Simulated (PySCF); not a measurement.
**C$_{10}$H$_{24}$O$_{2}$Si (SiEt2(OiPr)2): density, localisation and related maps**

Input file:

```
{"job": {"kind": "nmr", "xc": "PBE0", "basis": "pcSseg-1"}, "charge": 0, "multiplicity": 1}
Si     0.710483    -0.051995     0.265845
C      1.062185    -0.193213     2.101242
C      1.127656    -1.617688     2.647717
H      0.263363     0.367048     2.619659
H      1.996990     0.355350     2.313594
H      1.256059    -1.631168     3.741622
H      0.206938    -2.170979     2.408747
H      1.967972    -2.183186     2.216057
C      2.133290    -0.557389    -0.841648
C      2.408826    -2.056552    -0.921504
H      3.029438    -0.013762    -0.493675
H      1.916520    -0.149405    -1.843505
H      3.209844    -2.287510    -1.641203
H      2.718675    -2.469010     0.051123
H      1.511460    -2.614382    -1.231087
O      0.381511     1.526309    -0.173243
C     -0.592571     2.348611     0.441683
C     -1.414660     3.015580    -0.646104
C      0.093084     3.356786     1.347279
H     -1.273724     1.726404     1.057758
H     -0.760844     3.623322    -1.290515
H     -2.188263     3.669199    -0.215302
H     -1.909174     2.262026    -1.276475
H      0.672237     2.847478     2.131617
H      0.787384     3.976478     0.758933
H     -0.640285     4.017783     1.833933
O     -0.639202    -1.008649     0.042569
C     -1.640014    -0.971730    -0.951425
C     -2.442402    -2.253540    -0.838139
C     -1.069513    -0.768165    -2.345955
H     -2.314638    -0.120051    -0.730823
H     -1.802018    -3.121356    -1.061186
H     -3.291261    -2.254625    -1.538355
H     -2.829141    -2.370234     0.184442
H     -0.526926     0.186727    -2.413156
H     -0.377634    -1.585234    -2.605210
H     -1.875986    -0.752891    -3.094800
```

Run with:

```sh
OMP_NUM_THREADS=2 python probes_run.py task.json out
```

Geometry: PBE0-D3(BJ)/def2-SVP.

Level of theory: PySCF 2.14.0, PBE0/pcSseg-1, SCF density, gas phase, non-relativistic.

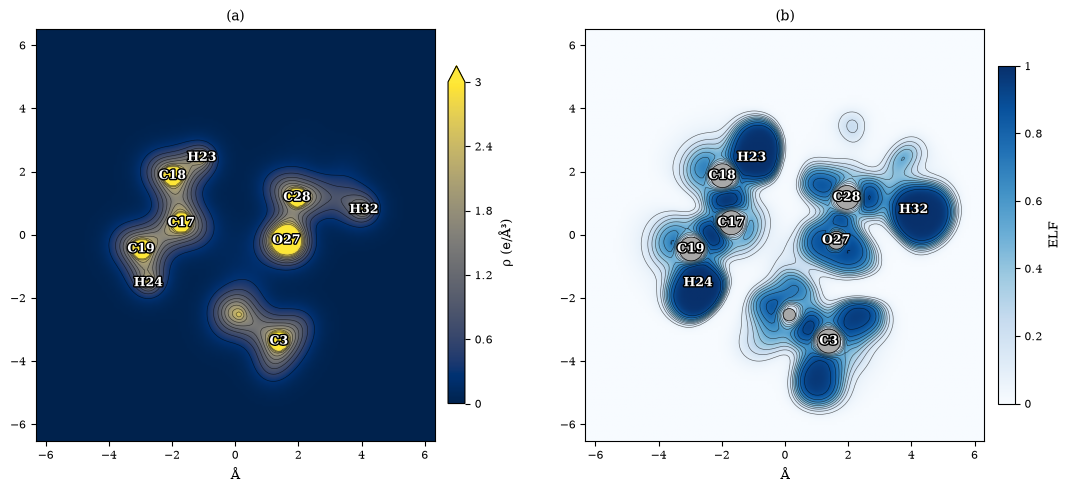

Figure 1. (a) electron density; (b) ELF on the plane of atoms C18, C17 and C19. Grey discs cover the atomic cores in the ELF map.

**Describe what can be read from this map.**

The section cuts through C, H and O sites.
C–O (1.41 Å): ρ at the midpoint is about 2 e/Å³, with its minimum of 1.7 e/Å³ about 0.5 Å from C; the ELF peaks at about 0.90 between the atoms: a polar covalent bond.
C–C (1.52 Å): ρ at the midpoint is about 1.7 e/Å³; the ELF peaks at about 0.95 between the atoms (localised, covalent bonding).
C–H (1.10 Å): ρ at the midpoint is about 1.9 e/Å³; the ELF climbs to about 1 towards the hydrogen, as it does in any bond to H: an ordinary covalent bond to hydrogen.
The ELF also peaks beside O27, away from the bonds: lone-pair regions.

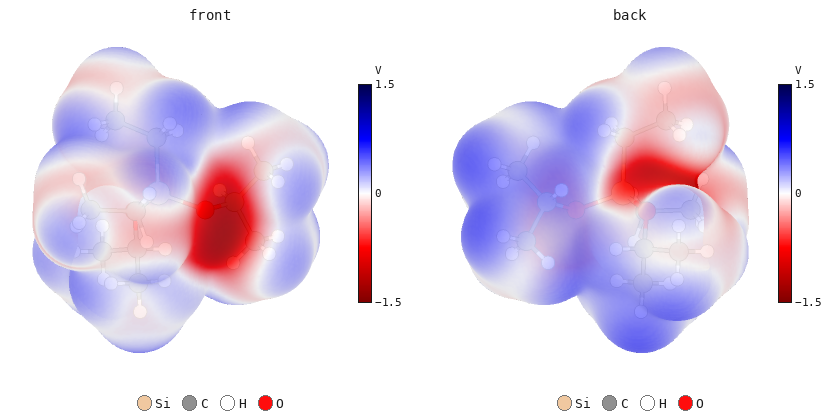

Figure 2. The electrostatic potential painted on the density surface at 0.001 e/bohr³, seen from the front and from behind; red is negative and blue positive.

**Describe the electrostatic potential map.**

The most negative region (about −1.2 V, or −28 kcal/mol for a unit charge) lies over O16, the most positive (about +0.5 V, or +12 kcal/mol for a unit charge) over H22, H26, H33 and H37. O16 is a likely acceptor of a hydrogen bond.

Cost: the PBE0/pcSseg-1 NMR shielding run behind this (37 atoms in its input) took 2.1 min of wall time on 2 threads of AMD EPYC 7R43, with a peak memory of 2.7 GiB. The host was shared with other jobs, which can slow a run.
